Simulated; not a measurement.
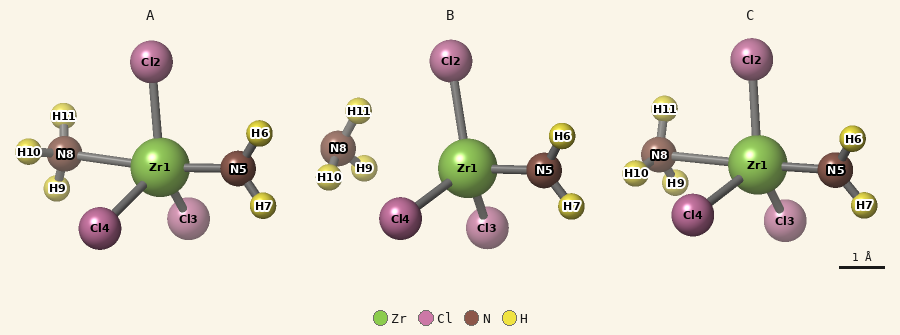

3 geometries from one relaxation of ZrN2H5Cl3, in shuffled order. Style: ball-and-stick. Shown at a tilt.

The run was meant to prepare an end point of a later path (reaction) calculation, from a guessed geometry; whether the relaxed structure still is that end point isn't judged here.

Level of theory: RKS revPBE/def2-SVP. (no spin polarisation; force threshold 0.03 eV/Å; at most 50 steps)

Q: Put them in the order of the run, from the start to the converged end.

A: B, C, A. They are steps 0, 12, 27, at +17.4 kcal/mol, +13.6 kcal/mol relative to the last. The energy falls by 17.4 kcal/mol in 23 accepted moves (27 points after the start). Largest force component: 1 eV/Å at the start, 0.015 eV/Å at the end. The line search rejected the trial steps at points 16, 21, 23, 26 of the run, counted from 0. The forces were under the threshold at step 5 (counted from 0), but the run went on from there. The atom that moves furthest after the best rigid fit is N8 (0.68 Å). By element the largest moves are N 0.68 Å, H 0.66 Å, Cl 0.36 Å, Zr 0.19 Å. Near-neighbour distances that change, for instance: Zr1–N8 3.408 → 2.540 Å, Zr1–H9 3.329 → 3.072 Å, Zr1–H10 3.283 → 3.080 Å, Zr1–Cl2 2.484 → 2.404 Å. New bonds form, among them: Zr1–N8 (3.41 → 2.54 Å). Bond angles that change, for instance: Cl2–Zr1–N5 102.6° → 93.4°, Cl2–Zr1–Cl3 119.4° → 123.4°, H9–N8–H10 110.2° → 106.3°.

Limits of the set-up: the start holds two separate molecules, 2.6 Å apart at their closest, whose relative position is a soft coordinate and is computed without a dispersion correction.

Run time: the revPBE/def2-SVP relaxation behind this (11 atoms in its input) took 53 s of wall time on 4 threads of Arm Neoverse V2, with a peak memory of 0.22 GiB. Launch command: `dft run input.yaml --threads 4 --pin off --max-ram 5120MiB --backend cpu --events-out ev --progress --plain --runs-dir out`. The host was shared, and the program was a development build.
